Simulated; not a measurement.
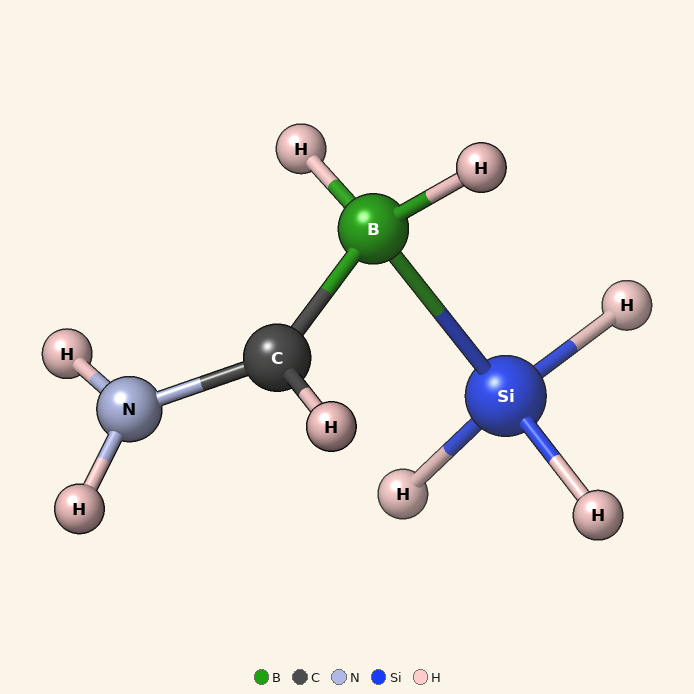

The structure as it stands in the input.

Input file:

```yaml
crystal:
  periodic: [false, false, false]
  atoms:
    - {symbol: B, position_ang: [-0.446812, 0.945450, -0.343131]}
    - {symbol: C, position_ang: [0.163744, 0.476827, 0.955436]}
    - {symbol: N, position_ang: [-0.419986, -0.270518, 1.874994]}
    - {symbol: Si, position_ang: [0.440717, -0.547598, -1.443944]}
    - {symbol: H, position_ang: [0.087518, 1.908948, -0.836763]}
    - {symbol: H, position_ang: [-1.637632, 0.782902, -0.476679]}
    - {symbol: H, position_ang: [1.211987, 0.676810, 1.183863]}
    - {symbol: H, position_ang: [0.084375, -0.690536, 2.636953]}
    - {symbol: H, position_ang: [-1.392710, -0.512912, 1.771588]}
    - {symbol: H, position_ang: [0.091364, -0.330087, -2.875349]}
    - {symbol: H, position_ang: [-0.036670, -1.911115, -1.060061]}
    - {symbol: H, position_ang: [1.931207, -0.583372, -1.352803]}
basis:
  gaussian: {orbitals: "6-31G*"}
hamiltonian: {xc: {name: r2SCAN}}
md: {timestep: 1 fs, n_steps: 20, ensemble: nvt_nose_hoover, temperature: 1500, initial_velocities: maxwell_boltzmann, seed: 515}
```

It was started with:

```sh
dft run in.yaml --threads 2 --pin off --events-out ev --progress --plain --max-ram 4352MiB
```

What the program printed (its end):

```
mean field -11206.48809213 eV, -411.8308413552 hartree, gradient 3.3e-5 eV, S^2 0.000000; 1 other end points of the search recorded, 0 dependent functions left out
the calculation of the forces begins
reference -11206.48810124 eV, -411.8308416901 hartree; 20, 20 occupied and 60, 60 virtual orbitals, 1054 factors
md step    20: t =    20.00 fs  T =  1066.8 K  F+E_penalty+E_count = -11206.48809213 eV  E_kin = 1.378884 eV  conserved = -11205.12638057 eV  (29 SCF iters)
Total energy: -11206.48810124 eV, -411.8308416901 hartree
Atom 0 at    -0.520363     1.056369    -0.306146 Å, force     0.726639    -0.323788     0.430460 eV/Å
Atom 1 at     0.292028     0.428482     0.853015 Å, force    -1.671810    -0.786945     1.035100 eV/Å
Atom 2 at    -0.487765    -0.263499     1.842862 Å, force     1.637908     0.589823    -1.514954 eV/Å
Atom 3 at     0.460585    -0.562988    -1.375973 Å, force    -0.891415     1.219201    -1.182186 eV/Å
Atom 4 at    -0.012792     1.965308    -1.002089 Å, force    -0.521187    -0.655982     0.541806 eV/Å
Atom 5 at    -1.742407     0.805346    -0.154380 Å, force     0.867888     0.400392    -0.543747 eV/Å
Atom 6 at     1.406650     0.448297     1.010798 Å, force    -1.096782    -0.073079     0.128340 eV/Å
Atom 7 at    -0.158808    -1.087609     2.356958 Å, force     0.319840     0.446973    -0.345642 eV/Å
Atom 8 at    -1.444965    -0.386355     1.521195 Å, force     0.034426     0.188249     0.200686 eV/Å
Atom 9 at    -0.284182    -0.495425    -2.731256 Å, force     0.357283    -0.048525     0.726185 eV/Å
Atom 10 at     0.352742    -1.933862    -0.945372 Å, force    -0.042524    -0.971245     0.433605 eV/Å
Atom 11 at     1.871685    -0.257249    -1.688643 Å, force     0.279734     0.014924     0.090348 eV/Å
Dipole moment:     0.116807    -0.453082     0.490619 e Å
```

Self-consistency was reached.

The calculation behind this (12 atoms in its input) took 43 s of wall time on 2 threads of AMD EPYC 7B13. The host was shared with other jobs. The program was a development build.
